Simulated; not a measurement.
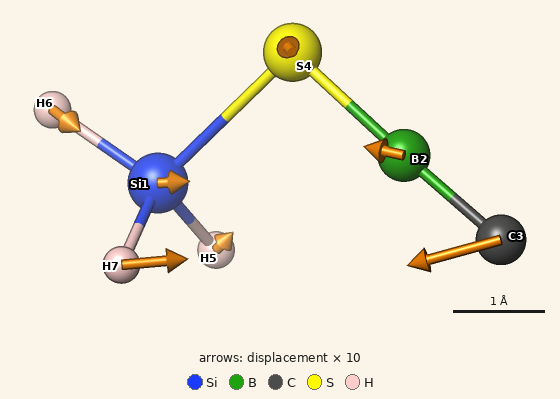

A relaxation of CH$_{3}$BSSi. The starting structure is drawn; orange arrows show the displacements, 10 times their true length. The two geometries are superimposed by the best rigid fit.

Style: ball-and-stick. Shown from a free direction.



These are results of RKS PBE0-D4/def2-TZVP, not measurements.

Input file:
```yaml
crystal:
  periodic: [false, false, false]
  atoms:
    - {symbol: Si, position_ang: [0.168921, -1.222962, 1.203106]}
    - {symbol: B, position_ang: [0.053928, 1.270280, -0.461068]}
    - {symbol: C, position_ang: [-0.847695, 1.762520, -1.513202]}
    - {symbol: S, position_ang: [1.139463, 0.737749, 0.778656]}
    - {symbol: H, position_ang: [-1.246421, -0.954489, 1.608016]}
    - {symbol: H, position_ang: [0.944560, -1.849435, 2.327384]}
    - {symbol: H, position_ang: [0.258208, -2.055475, -0.037938]}
basis:
  gaussian: {orbitals: def2-TZVP}
hamiltonian: {xc: pbe0, dispersion: d4}
relax: {f_tol: 0.005, max_steps: 200}
```

Command:
```bash
dft run in.yaml --threads 2 --pin off --events-out ev --progress --plain --max-ram 4352MiB
```

Question: What did the optimiser do to the structure, and how much energy did it gain?

Answer: C3 moves most after the best rigid fit: 0.11 Å. Largest moves by element: C 0.11 Å, H 0.08 Å, B 0.05 Å, Si 0.04 Å, S 0.04 Å. Among the contacts that change: Si1–S4 2.229 → 2.189 Å, Si1–H5 1.496 → 1.478 Å, B2–S4 1.732 → 1.715 Å, B2–C3 1.470 → 1.454 Å. Over 6 geometry steps the energy falls by 0.032 eV. Largest force component: 0.47 eV/Å at the start, 0.0047 eV/Å at the end. The run took 17 s on 2 threads of Intel Xeon 6975P-C, on a shared host.
